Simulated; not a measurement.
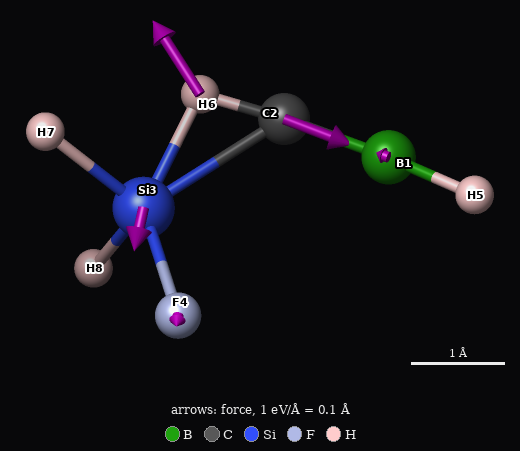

Starting geometry of CH₄BFSi with the computed forces as purple arrows. Style: ball-and-stick. Shown at a tilt.



The calculation used RKS PBE-D4/def2-SVP. Settings: force threshold 0.03 eV/Å; at most 250 steps.

What follows when this structure is relaxed?

Answer. It isn't relaxed: the largest force vector, on H6, is 9.71 eV/Å. The final displacements have little in common with the starting forces (cosine between the two patterns 0.17). The atom that moves furthest after the best rigid fit is H6 (1.05 Å). By element the largest moves are H 1.05 Å, F 0.19 Å, C 0.18 Å, B 0.16 Å, Si 0.16 Å. Some distances before and after: Si3–H6 1.420 → 2.579 Å, C2–H6 0.948 → 1.101 Å, Si3–F4 1.607 → 1.653 Å, B1–H5 1.174 → 1.194 Å. Bonds break: Si3–H6 (1.42 → 2.58 Å). Bond angles that change, for instance: Si3–C2–H6 49.9° → 119.5°, B1–C2–H6 152.4° → 130.2°, B1–C2–Si3 116.0° → 110.3°. Over 11 geometry steps the energy falls by 3.094 eV. Largest force component: 8.5 eV/Å at the start, 0.021 eV/Å at the end.

Time and hardware: the run behind this (8 atoms in its input) took 17 s of wall time on 2 threads of Arm Neoverse V1. Command: `dft run in.yaml --threads 2 --pin off --events-out ev --progress --plain --max-ram 4352MiB`. The host was shared, so the time is rough. The program was a development build.
